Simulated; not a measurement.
## I on Rh(111): change of the work function

How does one ordered layer of I (hcp site) change the work function of Rh(111), and what dipole does each adsorbate carry?

Method: plane-wave DFT, PBEsol, built-in PAW, in the first sound run; inputs show where later runs differ.

## 1. The structure

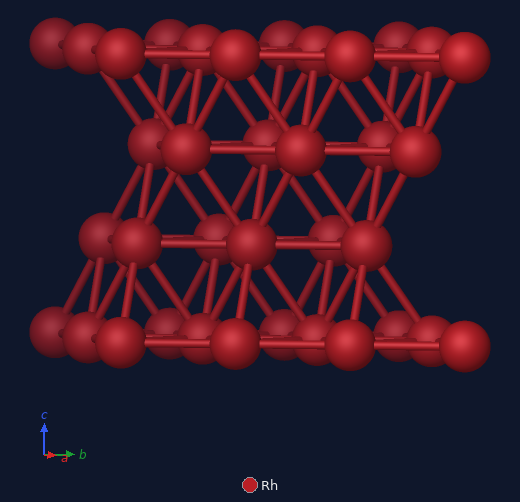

Start, viewed from the side, with the c axis up; rhodium red. 2×3×1 cells are drawn. Some periodic images of atoms are drawn too.

The cell holds 4 atoms: 4 Rh. Its edges and angles: a = 2.687 Å, b = 2.687 Å, c = 24.582 Å, α = 90.0°, β = 90.0°, γ = 60.0°. Vacuum lies along c.

## 2. The clean slab

The bare slab comes first, as the zero from which every change is counted. The two lowest layers are held at bulk places and the upper ones relax. The dipole correction removes the false field that a one-sided slab makes across the periodic vacuum, so each face gets a flat vacuum level of its own.

Contents of input.yaml:

```yaml
crystal:
  lattice:
    - [2.6870057685, 0.0, 0.0]
    - [1.3435028843, 2.3270152556, 0.0]
    - [0.0, 0.0, 24.5817930688]
  atoms:
    - { symbol: Rh, position: [0.0, 0.0, 0.3661246344] }
    - { symbol: Rh, position: [0.3333333333, 0.3333333333, 0.4553748781] }
    - { symbol: Rh, position: [0.6666666667, 0.6666666667, 0.5446251219] }
    - { symbol: Rh, position: [0.0, 0.0, 0.6338753656] }
kpoints:
  mp_grid: { grid: [13, 13, 1] }
hamiltonian:
  xc: pbesol
scf:
  occupations: { method: fermi_dirac, width: 0.1 }
  convergence: { dr2_threshold: 1.0e-08 }
efield:
  axis: 3
  dipole_correction: true
  ramp_position: 0.97
  ramp_width: 0.06
relax:
  f_tol: 0.02
  max_steps: 60
  constraints: [{ sites: [0, 1] }]
output:
  write_potential: true
  write_density: true
  volumetric_format: npy
```

The run is started by

```bash
> dft run input.yaml --threads 4 --pin off --max-ram 6144MiB --backend cpu --events-out ev --progress --plain --runs-dir out
```

Numbers of over 12 decimals in the logs are rounded to 6 here.

The log of the run:

```text
Engine: dft, aarch64-unknown-linux-gnu
Pseudopotentials: kind: paw
Pseudopotential: Rh, paw, valence charge 17, recommended cutoff 420 eV (normal), Rh.paw
Functional definition: PBEsol
  exchange = pbesol_x
  correlation = pbesol_c
Crystal: 4 atoms, lattice volume = 153.703 Å³
Basis set: ecut = 420 eV, 3065 PW (Γ), exchange–correlation on 36×36×360 points (8 copies of the dense FFT grid, shifted against one another)
Bands: 41, of which v1, the nominal top of the filled ones, is band 34 counted from 1 (33 counted from 0)
Symmetry: 6 space group operations
k-points: 21 of 169 (time reversal used)
Non-local potential: Rh, projectors of the file, l = 0: 3, l = 1: 2, l = 2: 2, l = 3: 1
PAW form: soft (Blöchl's): semilocal exchange-correlation on the pseudo side does not see the compensation charge
PAW frozen core: Rh, regenerated for the run's functional, and the local potential with it (the file was generated under x = pbe(κ = 0.804, μ = 0.219515), c = pbe(β = 0.066725))
PAW one-centre angular grid: Rh, 590 points (default); XC on 64 Gauss nodes
Initial density: superposition of atomic densities (neutral atoms: chi_scale 0, normalization atom), corrected by the library's trained network
Initial wavefunctions: pseudopotential atomic-orbital guess
Functional: x = pbesol(κ = 0.804, μ = 0.123457), c = pbesol(β = 0.046)
SCF iter   1: F=—  HF=-25353.136275 eV  |F-HF|=—  |Δ(HF+E_count)|=         —  Δρ=7.12e-3  dr2=9.04e-2  ethr=1.77e-3  p=-0.000 e·Å  D=-1.92e-14 V/Å  ΔV_dip=0.00 eV  dr2_dipole=2.97e-8  V_vac-E_F(+/−)=5.04/5.04 eV  ⟨swp⟩=8.6  Hψ=4166  notcnv=0  defer=3
efield: sawtooth ramp at fractional position 0.9700 (set: `efield.ramp_position`, or a place that a band, a saddle search or an elastic batch's reference lends), width 0.0600; the density the first Hamiltonian is built on has a dipole p = -0.000 e·Å; the dipole correction subtracts the counter field D = -1.92e-14 V/Å, which shifts the + side's vacuum level by +0.00 eV against the − side's; the planar-averaged density in the ramp window peaks in size at 3.7e-6 e/Å³
preconditioner: auto → LDOS  [metal: Δε(μ)=0.004 eV  Ē_g=5.584 eV  σ=0.100 eV  W_gap=0.01  n_scr=18 (ndim 8)  ℏωp=18.0 eV  f_vac=0.588  D(μ)=6.70/eV (n_scr^D=62)  β→1.0]
SCF iter   2: F=—  HF=-25353.137676 eV  |F-HF|=—  |Δ(HF+E_count)|=   1.40e-3  Δρ=6.95e-3  dr2=6.24e-2  ethr=1.33e-4  p=-0.000 e·Å  D=-4.46e-5 V/Å  ΔV_dip=0.00 eV  dr2_dipole=1.54e-8  V_vac-E_F(+/−)=5.33/5.33 eV  ⟨swp⟩=2.8  Hψ=2155  notcnv=0  defer=4
SCF iter   3: F=—  HF=-25353.120769 eV  |F-HF|=—  |Δ(HF+E_count)|=   1.69e-2  Δρ=7.93e-4  dr2=1.88e-3  ethr=9.17e-5  p=-0.000 e·Å  D=-1.59e-5 V/Å  ΔV_dip=0.00 eV  dr2_dipole=1.02e-8  V_vac-E_F(+/−)=5.30/5.30 eV  ⟨swp⟩=2.5  Hψ=1674  notcnv=0  defer=4
SCF iter   4: F=—  HF=-25353.120868 eV  |F-HF|=—  |Δ(HF+E_count)|=   9.91e-5  Δρ=2.61e-4  dr2=5.57e-4  ethr=2.77e-6  p=-0.000 e·Å  D=-4.18e-6 V/Å  ΔV_dip=0.00 eV  dr2_dipole=6.94e-10  V_vac-E_F(+/−)=5.32/5.32 eV  ⟨swp⟩=2.2  Hψ=1312  notcnv=0  defer=4
SCF iter   5: F=—  HF=-25353.120820 eV  |F-HF|=—  |Δ(HF+E_count)|=   4.78e-5  Δρ=1.01e-4  dr2=1.42e-5  ethr=8.20e-7  p=-0.000 e·Å  D=-2.76e-6 V/Å  ΔV_dip=0.00 eV  dr2_dipole=1.10e-10  V_vac-E_F(+/−)=5.33/5.33 eV  ⟨swp⟩=2.1  Hψ=1186  notcnv=0  defer=4
SCF iter   6: F=—  HF=-25353.120808 eV  |F-HF|=—  |Δ(HF+E_count)|=   1.21e-5  Δρ=3.79e-5  dr2=3.73e-6  ethr=2.08e-8  p=-0.000 e·Å  D=-1.68e-6 V/Å  ΔV_dip=0.00 eV  dr2_dipole=8.72e-12  V_vac-E_F(+/−)=5.33/5.33 eV  ⟨swp⟩=3.1  Hψ=1789  notcnv=0  defer=4
SCF iter   7: F=—  HF=-25353.120805 eV  |F-HF|=—  |Δ(HF+E_count)|=   3.29e-6  Δρ=1.44e-5  dr2=2.89e-7  ethr=5.49e-9  p=-0.000 e·Å  D=-9.60e-7 V/Å  ΔV_dip=0.00 eV  dr2_dipole=3.00e-14  V_vac-E_F(+/−)=5.33/5.33 eV  ⟨swp⟩=2.3  Hψ=1343  notcnv=0  defer=4
SCF iter   8: F=—  HF=-25353.120805 eV  |F-HF|=—  |Δ(HF+E_count)|=   2.74e-8  Δρ=2.53e-6  dr2=1.22e-8  ethr=4.26e-10  p=-0.000 e·Å  D=-4.63e-7 V/Å  ΔV_dip=0.00 eV  dr2_dipole=1.46e-13  V_vac-E_F(+/−)=5.33/5.33 eV  ⟨swp⟩=2.9  Hψ=1892  notcnv=0  defer=4
SCF iter   9: F=-25353.120805 eV  HF=-25353.120805 eV  |F-HF|=1.96e-9  |Δ(HF+E_count)|=   2.89e-8  Δρ=9.26e-7  dr2=2.12e-9  ethr=1.47e-11  p=-0.000 e·Å  D=-2.65e-7 V/Å  ΔV_dip=0.00 eV  dr2_dipole=1.26e-13  V_vac-E_F(+/−)=5.33/5.33 eV  ⟨swp⟩=10.0  Hψ=6214  notcnv=0
SCF 1 converged in 9 iterations: F = -25353.120805 eV  dr2 = 2.12e-9
  greatest PAW one-centre occupation: 1.000 electrons in one spin orbital (limit 2), on the Rh atom at site 1 (counted from 0), in its partial waves of l = 0
relax step   1: F+E_penalty+E_count = -25353.12080481 eV  Δ(F+E_penalty+E_count) = +0.000e0 eV  max|allowed force component| = 4.718e-1 eV/Å  Δτ_max = 0.0000 Å  (9 SCF iters, accepted)
Initial density: handed on by an earlier stage of this run
Initial wavefunctions: those handed on with the density
SCF iter   1: F=—  HF=-25353.199501 eV  |F-HF|=—  |Δ(HF+E_count)|=         —  Δρ=2.03e-2  dr2=3.63e0  ethr=3.10e-3  p=0.000 e·Å  D=1.07e-7 V/Å  ΔV_dip=-0.00 eV  dr2_dipole=1.20e0  V_vac-E_F(+/−)=5.30/5.30 eV  ⟨swp⟩=5.3  Hψ=2522  notcnv=0  defer=1
efield: sawtooth ramp at fractional position 0.9700 (set: `efield.ramp_position`, or a place that a band, a saddle search or an elastic batch's reference lends), width 0.0600; the density the first Hamiltonian is built on has a dipole p = 0.000 e·Å; the dipole correction subtracts the counter field D = 1.07e-7 V/Å, which shifts the + side's vacuum level by -0.00 eV against the − side's; the planar-averaged density in the ramp window peaks in size at 7.7e-6 e/Å³
preconditioner: auto → LDOS  [metal: Δε(μ)=0.008 eV  Ē_g=5.758 eV  σ=0.100 eV  W_gap=0.02  n_scr=18 (ndim 8)  ℏωp=18.0 eV  f_vac=0.597  D(μ)=6.62/eV (n_scr^D=50)  β→1.0]
SCF iter   2: F=—  HF=-25353.154724 eV  |F-HF|=—  |Δ(HF+E_count)|=   4.48e-2  Δρ=7.26e-3  dr2=1.25e-1  ethr=3.10e-3  p=-0.002 e·Å  D=-1.93e-3 V/Å  ΔV_dip=0.05 eV  dr2_dipole=1.54e-2  V_vac-E_F(+/−)=5.39/5.34 eV  ⟨swp⟩=2.0  Hψ=1129  notcnv=0  defer=3
SCF iter   3: F=—  HF=-25353.142656 eV  |F-HF|=—  |Δ(HF+E_count)|=   1.21e-2  Δρ=4.88e-3  dr2=5.75e-2  ethr=1.84e-4  p=0.005 e·Å  D=5.54e-3 V/Å  ΔV_dip=-0.14 eV  dr2_dipole=9.26e-3  V_vac-E_F(+/−)=5.18/5.32 eV  ⟨swp⟩=3.2  Hψ=2019  notcnv=0  defer=4
SCF iter   4: F=—  HF=-25353.133394 eV  |F-HF|=—  |Δ(HF+E_count)|=   9.26e-3  Δρ=8.17e-4  dr2=3.01e-3  ethr=8.46e-5  p=0.002 e·Å  D=1.81e-3 V/Å  ΔV_dip=-0.04 eV  dr2_dipole=7.97e-6  V_vac-E_F(+/−)=5.29/5.33 eV  ⟨swp⟩=2.0  Hψ=1370  notcnv=0  defer=4
[...]
SCF iter   4: F=—  HF=-25353.146451 eV  |F-HF|=—  |Δ(HF+E_count)|=   1.29e-3  Δρ=2.75e-4  dr2=4.61e-4  ethr=1.11e-5  p=0.001 e·Å  D=9.66e-4 V/Å  ΔV_dip=-0.02 eV  dr2_dipole=1.93e-5  V_vac-E_F(+/−)=5.30/5.32 eV  ⟨swp⟩=2.0  Hψ=1257  notcnv=0  defer=4
SCF iter   5: F=—  HF=-25353.146424 eV  |F-HF|=—  |Δ(HF+E_count)|=   2.72e-5  Δρ=1.35e-4  dr2=7.29e-5  ethr=5.89e-7  p=0.001 e·Å  D=1.04e-3 V/Å  ΔV_dip=-0.03 eV  dr2_dipole=5.07e-6  V_vac-E_F(+/−)=5.30/5.33 eV  ⟨swp⟩=2.8  Hψ=1424  notcnv=0  defer=4
SCF iter   6: F=—  HF=-25353.146413 eV  |F-HF|=—  |Δ(HF+E_count)|=   1.16e-5  Δρ=4.34e-5  dr2=4.63e-6  ethr=9.30e-8  p=0.001 e·Å  D=1.07e-3 V/Å  ΔV_dip=-0.03 eV  dr2_dipole=2.82e-8  V_vac-E_F(+/−)=5.30/5.33 eV  ⟨swp⟩=2.3  Hψ=1231  notcnv=0  defer=4
SCF iter   7: F=—  HF=-25353.146416 eV  |F-HF|=—  |Δ(HF+E_count)|=   3.89e-6  Δρ=1.60e-5  dr2=5.68e-7  ethr=5.91e-9  p=0.001 e·Å  D=1.09e-3 V/Å  ΔV_dip=-0.03 eV  dr2_dipole=1.17e-9  V_vac-E_F(+/−)=5.30/5.33 eV  ⟨swp⟩=2.1  Hψ=1263  notcnv=0  defer=4
SCF iter   8: F=—  HF=-25353.146417 eV  |F-HF|=—  |Δ(HF+E_count)|=   5.62e-7  Δρ=5.24e-6  dr2=8.59e-8  ethr=7.25e-10  p=0.001 e·Å  D=1.10e-3 V/Å  ΔV_dip=-0.03 eV  dr2_dipole=9.90e-9  V_vac-E_F(+/−)=5.30/5.33 eV  ⟨swp⟩=2.1  Hψ=1214  notcnv=0  defer=4
SCF iter   9: F=-25353.146417 eV  HF=-25353.146417 eV  |F-HF|=7.00e-9  |Δ(HF+E_count)|=   1.20e-7  Δρ=1.10e-6  dr2=6.08e-9  ethr=1.28e-11  p=0.001 e·Å  D=1.10e-3 V/Å  ΔV_dip=-0.03 eV  dr2_dipole=2.18e-10  V_vac-E_F(+/−)=5.30/5.33 eV  ⟨swp⟩=8.7  Hψ=6766  notcnv=0
SCF 3 converged in 9 iterations: F = -25353.146417 eV  dr2 = 6.08e-9
relax step   3: F+E_penalty+E_count = -25353.14641713 eV  Δ(F+E_penalty+E_count) = -1.326e-2 eV  max|allowed force component| = 2.226e-2 eV/Å  Δτ_max = 0.0688 Å  (9 SCF iters, accepted)
SCF iter   1: F=—  HF=-25353.146473 eV  |F-HF|=—  |Δ(HF+E_count)|=         —  Δρ=3.32e-4  dr2=8.84e-4  ethr=9.42e-6  p=0.001 e·Å  D=1.10e-3 V/Å  ΔV_dip=-0.03 eV  dr2_dipole=2.95e-4  V_vac-E_F(+/−)=5.30/5.33 eV  ⟨swp⟩=2.0  Hψ=1382  notcnv=0  defer=4
efield: sawtooth ramp at fractional position 0.9700 (set: `efield.ramp_position`, or a place that a band, a saddle search or an elastic batch's reference lends), width 0.0600; the density the first Hamiltonian is built on has a dipole p = 0.001 e·Å; the dipole correction subtracts the counter field D = 1.10e-3 V/Å, which shifts the + side's vacuum level by -0.03 eV against the − side's; the planar-averaged density in the ramp window peaks in size at 1.5e-6 e/Å³
preconditioner: auto → LDOS  [metal: Δε(μ)=0.006 eV  Ē_g=5.703 eV  σ=0.100 eV  W_gap=0.02  n_scr=18 (ndim 8)  ℏωp=18.0 eV  f_vac=0.592  D(μ)=6.64/eV (n_scr^D=50)  β→1.0]
SCF iter   2: F=—  HF=-25353.146462 eV  |F-HF|=—  |Δ(HF+E_count)|=   1.13e-5  Δρ=1.21e-4  dr2=3.12e-5  ethr=1.30e-6  p=0.001 e·Å  D=1.10e-3 V/Å  ΔV_dip=-0.03 eV  dr2_dipole=3.49e-6  V_vac-E_F(+/−)=5.30/5.33 eV  ⟨swp⟩=1.1  Hψ=1031  notcnv=0  defer=4
SCF iter   3: F=—  HF=-25353.146446 eV  |F-HF|=—  |Δ(HF+E_count)|=   1.60e-5  Δρ=8.14e-5  dr2=1.70e-5  ethr=4.60e-8  p=0.001 e·Å  D=1.01e-3 V/Å  ΔV_dip=-0.02 eV  dr2_dipole=2.89e-6  V_vac-E_F(+/−)=5.30/5.33 eV  ⟨swp⟩=3.4  Hψ=1901  notcnv=0  defer=4
SCF iter   4: F=—  HF=-25353.146440 eV  |F-HF|=—  |Δ(HF+E_count)|=   6.12e-6  Δρ=1.29e-5  dr2=8.93e-7  ethr=2.49e-8  p=0.001 e·Å  D=1.05e-3 V/Å  ΔV_dip=-0.03 eV  dr2_dipole=2.07e-8  V_vac-E_F(+/−)=5.30/5.33 eV  ⟨swp⟩=2.1  Hψ=1240  notcnv=0  defer=4
SCF iter   5: F=—  HF=-25353.146447 eV  |F-HF|=—  |Δ(HF+E_count)|=   7.45e-6  Δρ=6.46e-6  dr2=1.78e-7  ethr=1.31e-9  p=0.001 e·Å  D=1.05e-3 V/Å  ΔV_dip=-0.03 eV  dr2_dipole=8.16e-9  V_vac-E_F(+/−)=5.30/5.33 eV  ⟨swp⟩=2.5  Hψ=1393  notcnv=0  defer=4
SCF iter   6: F=—  HF=-25353.146447 eV  |F-HF|=—  |Δ(HF+E_count)|=   9.15e-8  Δρ=1.93e-6  dr2=1.11e-8  ethr=2.61e-10  p=0.001 e·Å  D=1.05e-3 V/Å  ΔV_dip=-0.03 eV  dr2_dipole=2.96e-10  V_vac-E_F(+/−)=5.30/5.33 eV  ⟨swp⟩=1.7  Hψ=1074  notcnv=0  defer=4
SCF iter   7: F=-25353.146447 eV  HF=-25353.146447 eV  |F-HF|=7.93e-9  |Δ(HF+E_count)|=   1.98e-8  Δρ=6.89e-7  dr2=9.15e-10  ethr=1.47e-11  p=0.001 e·Å  D=1.05e-3 V/Å  ΔV_dip=-0.03 eV  dr2_dipole=8.27e-13  V_vac-E_F(+/−)=5.30/5.33 eV  ⟨swp⟩=9.9  Hψ=6105  notcnv=0
SCF 4 converged in 7 iterations: F = -25353.146447 eV  dr2 = 9.15e-10
relax step   4: F+E_penalty+E_count = -25353.14644712 eV  Δ(F+E_penalty+E_count) = -2.998e-5 eV  max|allowed force component| = 2.448e-3 eV/Å  Δτ_max = 0.0032 Å  (7 SCF iters, accepted)
NSCF: frozen V_eff on 21 k-points
the band table was solved once a step of the walk had ended and its energy, with any forces and stress, was formed, with the checks that follow a solve (4235 applications of the Hamiltonian). They found nothing against the state; the energy, forces and stress were not computed again (output.eigenvalues in the input reference)
WARN: The output density's exchange-correlation potential varies sharply where the density is thin. Do not read a vacuum level from v_tot or v_xc, or from such a field of the output density. On a cell that repeats whose density bears no net charge and no dipole along the vacuum's axis use v_es (v_loc + v_h of the components); under efield.dipole_correction with no amplitude use v_es + v_field, which holds any externa [...]
SCF converged after 7 iterations
Free energy (F): -25353.146447 eV
Harris-Foulkes:  -25353.146447 eV  (|F-HF|=7.93e-9)
Internal energy: -25352.928099 eV  (E = F + TS)
E sigma→0 (E₀):  -25353.037273 eV
Entropy (-TS):   -0.218348 eV (-54.587 meV/atom)
Fermi energy:    4.560142 eV
Dipole field:    D = 0.001053 V/Å  (p = 0.000894 e·Å, saw-weighted, corrected)
Work function:   Φ+ = 5.3001 eV   Φ− = 5.3260 eV
Levels:          The Fermi level and band energies are counted from a zero that moves with the ramp; work functions are not
--- Per-component energies (eV) ---
  E_band       = -1538.094081
  E_kinetic    = 2289.719614
  E_local      = -124359.464933  (includes V_loc(G=0)·N_el)
  E_nonlocal   = 1428.517707
  E_hartree    = 60649.455255
  E_xc         = -879.303420
  E_vxc        = -1107.619430  (∫ρ·V_xc dr)
  E_paw        = -14096.319006  (= ΣΔE_a)
  E_vpaw       = -1088.160776  (= ΣTr[D̂ρ^β])
  E_aug_tail   = 0.003235  (compensation charges beyond the density's cutoff)
  E_efield     = 0.000000  (sawtooth field / dipole correction)
  E_vefield    = 0.002879  (∫n·V_field dr)
  E_ewald      = 49613.358651
  E_core_change = 1.104799  (= ΣΔE_core)
  E_smearing   = -0.218348  (= −TS)
  E_closure    = -0.000000  (closes the sum)
  Σ components = -25353.146447   (vs F -25353.146447, Δ=0.00e0)
--- Forces (eV/Å), atoms counted from 1 ---
  atom   1  Rh    -0.00000000     0.00000000     0.41346453
  atom   2  Rh     0.00000000    -0.00000000    -0.41226751
  atom   3  Rh    -0.00000000     0.00000000    -0.00244765
  atom   4  Rh     0.00000000     0.00000000     0.00126527
  max |Σ_I F_I| component: 1.46e-5 eV/Å
--- Band table (eV; the first three rows and the last of 21) ---
  k-point 0: bands = [... 30 lower, 2.6069, 3.5155, 3.5155, 3.8179, 3.8179, 4.5688, 4.5688, 4.6813, ... 3 higher]
  k-point 1: bands = [... 30 lower, 2.4382, 3.4036, 3.4068, 3.7511, 3.8612, 4.0349, 4.3931, 4.5662, ... 3 higher]
  k-point 2: bands = [... 30 lower, 2.7290, 3.0280, 3.2509, 3.3234, 3.6429, 3.8904, 4.5597, 4.8549, ... 3 higher]
  k-point 20: bands = [... 30 lower, 3.5306, 3.5903, 4.3149, 4.7434, 4.8396, 5.0106, 10.3378, 11.1950, ... 3 higher]
--- Relaxed structure (4 steps of the walk, 4 accepted, 0 SCFs on fresh bases) ---
  F+E_penalty+E_count = -25353.14644712 eV   max|allowed force component| = 2.448e-3 eV/Å
  atoms:
    - { symbol: Rh, position: [0.0, 0.0, 0.3661246344] }
    - { symbol: Rh, position: [0.333333, 0.333333, 0.455375] }
    - { symbol: Rh, position: [0.666667, 0.666667, 0.542432] }
    - { symbol: Rh, position: [0, 0, 0.629525] }
```

Elapsed: 12 s, on 4 threads of Arm Neoverse V2, shared host; peak memory 0.47 GiB.

The steps of the relaxation:

| step | energy less that of the first step (eV) | largest force component (eV/Å) |
| --- | --- | --- |
| 1 | 0.0000 | 0.4718 |
| 2 | -0.0124 | 0.4129 |
| 3 | -0.0256 | 0.0223 |
| 4 | -0.0256 | 0.0024 |

Forces are held to the 6 operations that the run works with; a distortion that breaks them can't arise in this run.

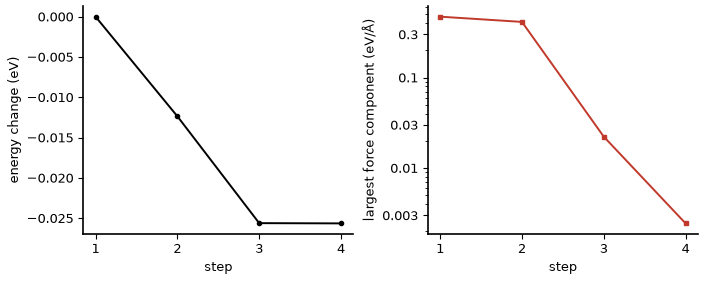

Energy and largest force along the relaxation.

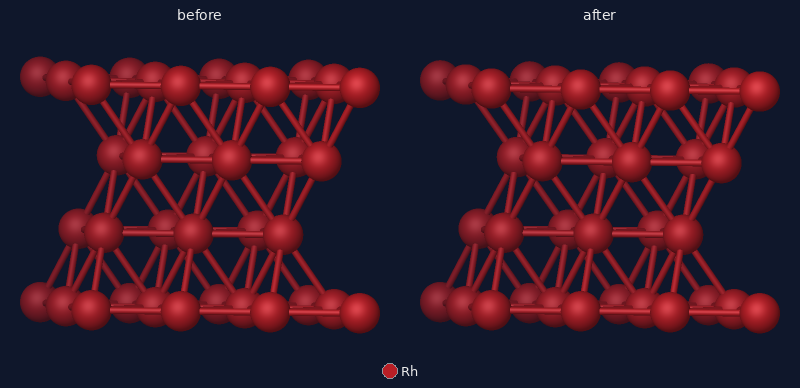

Before and after, at one scale.

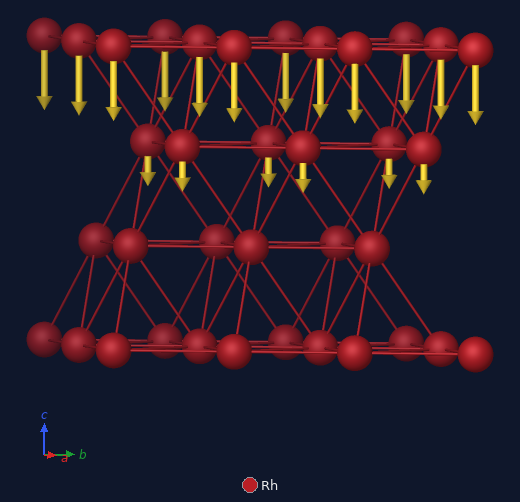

Displacements in the relaxation, exaggerated; the longest in the cell stands for 0.11 Å. 2×3×1 cells are drawn. Some periodic images of atoms are drawn too.

The atoms that moved most (Å):

| atom | dx | dy | dz | length |
| --- | --- | --- | --- | --- |
| Rh4 | 0.000 | 0.000 | -0.107 | 0.107 |
| Rh3 | 0.000 | 0.000 | -0.054 | 0.054 |

Final coordinates:

```xyz
4
Lattice="2.6870 0.0000 0.0000 1.3435 2.3270 0.0000 0.0000 0.0000 24.5818" Properties=species:S:1:pos:R:3
Rh    0.0000    0.0000    9.0000
Rh    1.3435    0.7757   11.1939
Rh    2.6870    1.5513   13.3340
Rh    0.0000    0.0000   15.4749
```

This step gave:

```yaml
energy_at_zero_smearing: -25353.0373 eV
work_function_upper_face: 5.300 eV
work_function_lower_face: 5.326 eV
dipole_along_the_normal: 8.94e-4 e·Å
step_between_the_vacuum_levels: -0.02588 eV
```

Running mean over 2.194 Å of the planar mean; the ramp of the sawtooth is left out. Electron's electrostatic potential energy less the Fermi level against z:

| z (Å) | electron's electrostatic potential energy less the Fermi level (eV) |
| --- | --- |
| 4 | 5.33 |
| 5 | 5.32 |
| 6 | 5.26 |
| 7 | 4.33 |
| 8 | -5.43 |
| 9 | -12.6 |
| 10 | -13.0 |
| 11 | -13.2 |
| 12 | -13.9 |
| 13 | -13.5 |
| 14 | -13.6 |
| 15 | -13.3 |
| 16 | -10.8 |
| 17 | 1.35 |
| 18 | 5.06 |
| 19 | 5.28 |
| 20 | 5.30 |
| 21 | 5.30 |

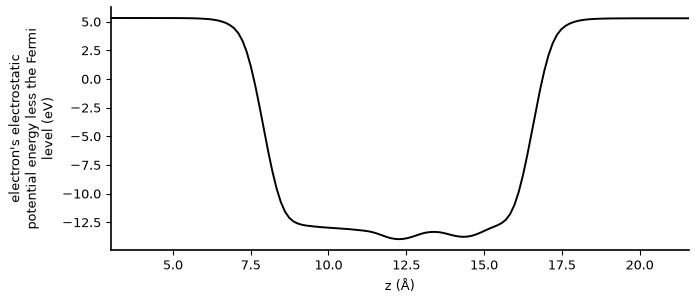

Electron's electrostatic potential energy less the Fermi level, plotted against z.

The relaxation took 4 steps and lowered the energy by 0.026 eV; the largest force on the free atoms ends at 0.0024 eV/Å.

The work function of the upper face is 5.30 eV.

(Continued in part 2 of 4.)

[Logs are printed without paths, hosts, clocks, repeated set-up lines and the standing remarks that a program may print on its own settings, such as how far it seeks lower states.]

[Hosts, paths, dates, database ids (printed as entryN), source tags and the programs' standing remarks are cut or masked in the printed files.]

[Maps of the electrostatic potential energy from the program leave out the sawtooth potential of an applied field or a dipole correction, so their vacuum need not be flat; planar profiles and work functions include it.]
